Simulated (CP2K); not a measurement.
# C2H5BS (SMILES BSC=C) at PM3

What is the vertical singlet–triplet gap of C2H5BS at PM3? The job is set up through an ASE script.

Program for the calculation: CP2K 2026.2.

1 further run of the same task is left out (set aside as unsound or not needed).

**1. Starting point**

The species is C2H5BS (9 atoms), meant as a singlet with charge 0. As SMILES, `BSC=C`. The coordinates come from a GFN2-xTB relaxation. This is one conformer, not always the lowest.

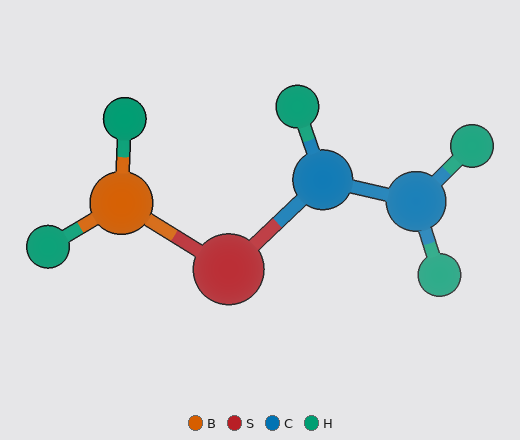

The structure, seen from a chosen angle (boron orange, sulfur red, carbon blue, hydrogen teal).

**2. Energy and gradient at PM3**

run.py reads:

```python
import numpy as np
from ase import Atoms
from ase.calculators.cp2k import CP2K

atoms = Atoms(['B', 'S', 'C', 'C', 'H', 'H', 'H', 'H', 'H'],
              positions=[(-0.383700, 2.040780, 0.324920),
                         (0.038850, 0.525040, 1.088140),
                         (0.097710, -0.629330, -0.259470),
                         (0.386560, -1.905640, -0.087680),
                         (-0.547540, 2.096840, -0.829790),
                         (-0.486890, 2.970360, 1.021500),
                         (-0.123080, -0.202540, -1.225420),
                         (0.602150, -2.306620, 0.886920),
                         (0.415940, -2.588890, -0.919110)])
atoms.set_cell([11.1, 15.6, 12.3])
atoms.center()
inp = """
&FORCE_EVAL
  METHOD QS
  &DFT
    CHARGE 0
    MULTIPLICITY 1
    &QS
      METHOD PM3
      EPS_DEFAULT 1.0E-10
      &SE
        &COULOMB
          CUTOFF [angstrom] 50
          RC_RANGE [angstrom] 0
        &END COULOMB
        &EXCHANGE
          CUTOFF [angstrom] 50
          RC_RANGE [angstrom] 0
        &END EXCHANGE
      &END SE
    &END QS
    # isolated system
    &POISSON
      PERIODIC NONE
      POISSON_SOLVER ANALYTIC
    &END POISSON
    # SCF settings
    &SCF
      SCF_GUESS ATOMIC
      EPS_SCF 1.0E-07
      MAX_SCF 100
      ADDED_MOS 4
      &DIAGONALIZATION
        ALGORITHM STANDARD
      &END DIAGONALIZATION
      &MIXING
        METHOD DIRECT_P_MIXING
        ALPHA 0.4
      &END MIXING
    &END SCF
    # extra output
    &PRINT
      &MOMENTS
        PERIODIC F
        REFERENCE COM
        MAX_MOMENT 1
      &END MOMENTS
      &MO ON
        ENERGIES T
        OCCUPATION_NUMBERS T
        NDIGITS 6
        &EACH
          QS_SCF 0
        &END EACH
        ADD_LAST NUMERIC
      &END MO
      &HIRSHFELD OFF
      &END HIRSHFELD
    &END PRINT
  &END DFT
  # atoms, cell and kinds
  &SUBSYS
  &END SUBSYS
&END FORCE_EVAL
"""
calculator = CP2K(command="cp2k.psmp -s", label="gas", inp=inp, basis_set=None, basis_set_file=None, potential_file=None, pseudo_potential=None, xc=None, cutoff=None, max_scf=None, charge=None, uks=False,
            force_eval_method=None, print_level="LOW", poisson_solver=None, stress_tensor=False)
atoms.calc = calculator
e = atoms.get_potential_energy()
f = atoms.get_forces()
print(f"energy = {e:.6f} eV")
print("forces (eV/angstrom):")
for s, v in zip(atoms.get_chemical_symbols(), f):
    print(f"{s:2s} {v[0]:10.5f} {v[1]:10.5f} {v[2]:10.5f}")
```

Started as:

```
OMP_NUM_THREADS=1 python run.py
```

Output:

```text
energy = -557.185705 eV
forces (eV/angstrom):
B     0.12901   -0.57953    0.01439
S     0.10647   -0.46778    0.07853
C    -0.07348    0.74382    0.63975
C    -0.01582    0.06700   -0.02864
H    -0.12435    0.33903   -0.37462
H    -0.07751    0.45346    0.13623
H    -0.09315    0.07098   -0.59743
H     0.10600   -0.31574    0.29490
H     0.04284   -0.31124   -0.16311
```

gas.out, cut to the lines that bear on the results:

```text
CP2K| version string:                                       CP2K version 2026.2
[...]
 GLOBAL| Method name                                                        CP2K
[...]
 GLOBAL| Run type                                                   ENERGY_FORCE
[...]
 *** WARNING in qs_kind_types.F:2264 :: Information provided in the input ***
 *** file regarding BASIS for KIND <B> will be ignored!                   ***
 *** WARNING in qs_kind_types.F:2264 :: Information provided in the input ***
 *** file regarding BASIS for KIND <S> will be ignored!                   ***
 *** WARNING in qs_kind_types.F:2264 :: Information provided in the input ***
 *** file regarding BASIS for KIND <C> will be ignored!                   ***
 *** WARNING in qs_kind_types.F:2264 :: Information provided in the input ***
 *** file regarding BASIS for KIND <H> will be ignored!                   ***
[...]
                             - Atoms:                                          9
[...]
                             - Spherical basis functions:                     21
[...]
 Number of electrons:                                                         22
[...]
     1 P_Mix/Diag. 0.40E+00    0.0     0.88465246       -15.1674324177 -1.52E+01
[...]
    23 DIIS/Diag.  0.30E-07    0.0     0.00000005       -20.4761987850 -4.26E-14
  *** SCF run converged in    23 steps ***
  Core-core repulsion energy [eV]:                           1131.19733611045262
  Core Hamiltonian energy [eV]:                              -828.04666278875629
  Two-electron integral energy [eV]:                        -1720.67275676489658
  Electronic energy [eV]:                                   -1688.38304117120470
  Total energy [eV]:                                         -557.18570506075207
  Atomic reference energy [eV]:                               558.27166054545933
  Heat of formation [kcal/mol]:                                25.04273038253604
[...]
 SE_DIPOLE| Moment [Debye]          0.21915409      -0.05995074       1.48968650
 SE_DIPOLE| Derivative [a.u.]       0.00000000       0.00000000       0.00000000
 ENERGY| Total FORCE_EVAL ( QS ) energy [hartree]            -20.476198784961984
[...]
```

Wall time 1.4 s (1 thread of Arm Neoverse N1, shared host); peak memory 0.13 GiB.

**3. The triplet at the same level**

run.py reads:

```python
import numpy as np
from ase import Atoms
from ase.calculators.cp2k import CP2K

atoms = Atoms(['B', 'S', 'C', 'C', 'H', 'H', 'H', 'H', 'H'],
              positions=[(-0.383700, 2.040780, 0.324920),
                         (0.038850, 0.525040, 1.088140),
                         (0.097710, -0.629330, -0.259470),
                         (0.386560, -1.905640, -0.087680),
                         (-0.547540, 2.096840, -0.829790),
                         (-0.486890, 2.970360, 1.021500),
                         (-0.123080, -0.202540, -1.225420),
                         (0.602150, -2.306620, 0.886920),
                         (0.415940, -2.588890, -0.919110)])
atoms.set_cell([11.1, 15.6, 12.3])
atoms.center()
inp = """
&FORCE_EVAL
 METHOD QS
 &DFT
  CHARGE 0
  MULTIPLICITY 3
  UKS T
  ! Quickstep
  &QS
   METHOD PM3
   EPS_DEFAULT 1.0E-10
   &SE
    &COULOMB
     CUTOFF [angstrom] 50
     RC_RANGE [angstrom] 0
    &END COULOMB
    &EXCHANGE
     CUTOFF [angstrom] 50
     RC_RANGE [angstrom] 0
    &END EXCHANGE
   &END SE
  &END QS
  &POISSON
   PERIODIC NONE
   POISSON_SOLVER ANALYTIC
  &END POISSON
  ! SCF settings
  &SCF
   SCF_GUESS ATOMIC
   EPS_SCF 1.0E-07
   MAX_SCF 150
   ADDED_MOS 8
   &DIAGONALIZATION
    ALGORITHM STANDARD
   &END DIAGONALIZATION
   &MIXING
    METHOD DIRECT_P_MIXING
    ALPHA 0.4
   &END MIXING
  &END SCF
  &PRINT
   &MOMENTS
    PERIODIC F
    REFERENCE COM
    MAX_MOMENT 1
   &END MOMENTS
   &MO ON
    ENERGIES T
    OCCUPATION_NUMBERS T
    NDIGITS 6
    &EACH
     QS_SCF 0
    &END EACH
    ADD_LAST NUMERIC
   &END MO
   &HIRSHFELD OFF
   &END HIRSHFELD
  &END PRINT
 &END DFT
 &SUBSYS
 &END SUBSYS
&END FORCE_EVAL
"""
calc = CP2K(command="cp2k.psmp -s", label="run", inp=inp, basis_set=None, basis_set_file=None, potential_file=None, pseudo_potential=None, xc=None, cutoff=None, max_scf=None, charge=None, uks=False,
            force_eval_method=None, print_level="LOW", poisson_solver=None, stress_tensor=False)
atoms.calc = calc
e = atoms.get_potential_energy()
f = atoms.get_forces()
print(f"energy = {e:.6f} eV")
print("forces (eV/angstrom):")
for s, v in zip(atoms.get_chemical_symbols(), f):
    print(f"{s:2s} {v[0]:10.5f} {v[1]:10.5f} {v[2]:10.5f}")
```

Started as:

```
OMP_NUM_THREADS=1 python run.py
```

Output:

```text
energy = -554.677219 eV
forces (eV/angstrom):
B    -0.17053    0.93139    0.16245
S     0.31392   -2.31648   -1.29179
C    -0.26740    2.56334    2.02750
C     0.22176   -1.14206   -0.13198
H    -0.09929    0.22224   -0.39878
H    -0.10615    0.50993    0.03715
H    -0.06628   -0.02942   -0.55085
H     0.10352   -0.30437    0.29468
H     0.07045   -0.43457   -0.14837
```

run.out, cut to the lines that bear on the results:

```text
CP2K| version string:                                       CP2K version 2026.2
[...]
 GLOBAL| Method name                                                        CP2K
[...]
 GLOBAL| Run type                                                   ENERGY_FORCE
[...]
 *** WARNING in qs_kind_types.F:2264 :: Information provided in the input ***
 *** file regarding BASIS for KIND <B> will be ignored!                   ***
 *** WARNING in qs_kind_types.F:2264 :: Information provided in the input ***
 *** file regarding BASIS for KIND <S> will be ignored!                   ***
 *** WARNING in qs_kind_types.F:2264 :: Information provided in the input ***
 *** file regarding BASIS for KIND <C> will be ignored!                   ***
 *** WARNING in qs_kind_types.F:2264 :: Information provided in the input ***
 *** file regarding BASIS for KIND <H> will be ignored!                   ***
[...]
                             - Atoms:                                          9
[...]
                             - Spherical basis functions:                     21
[...]
 Number of electrons:                                                         12
[...]
     1 P_Mix/Diag. 0.40E+00    0.0     0.44293275       -15.1674324177 -1.52E+01
[...]
    42 DIIS/Diag.  0.48E-07    0.0     0.00000006       -20.3840136008 -3.91E-14
  *** SCF run converged in    42 steps ***
  Core-core repulsion energy [eV]:                           1131.19733611045262
  Core Hamiltonian energy [eV]:                              -819.86380127632026
  Two-electron integral energy [eV]:                        -1732.02150692734426
  Electronic energy [eV]:                                   -1685.87455473999239
  Total energy [eV]:                                         -554.67721862953977
  Atomic reference energy [eV]:                               558.27166054545933
  Heat of formation [kcal/mol]:                                82.88980629838944
[...]
 SE_DIPOLE| Moment [Debye]          0.01278719       0.21174366       0.36630744
 SE_DIPOLE| Derivative [a.u.]       0.00000000       0.00000000       0.00000000
 ENERGY| Total FORCE_EVAL ( QS ) energy [hartree]            -20.384013600833363
[...]
```

Wall time 1.4 s (1 thread of Arm Neoverse N1, shared host); peak memory 0.13 GiB.

**4. Results**

At PM3:

| quantity | value |
| --- | --- |
| singlet: total energy | -20.47620 Eh |
| singlet: dipole moment | 1.51 D |
| singlet: HOMO energy | -9.37 eV |
| singlet: LUMO energy | -0.23 eV |
| singlet: HOMO–LUMO gap | 9.14 eV |
| singlet: heat of formation | 25.0 kcal/mol |
| triplet: total energy | -20.38401 Eh |
| triplet: dipole moment | 0.42 D |
| triplet: HOMO energy (highest over α and β) | -6.96 eV |
| triplet: LUMO energy (lowest over α and β) | -2.49 eV |
| triplet: heat of formation | 82.9 kcal/mol |
| vertical energy of the triplet above the singlet | 2.508 eV |

What this shows: At this shape the triplet lies 2.51 eV (58 kcal/mol) above the singlet.
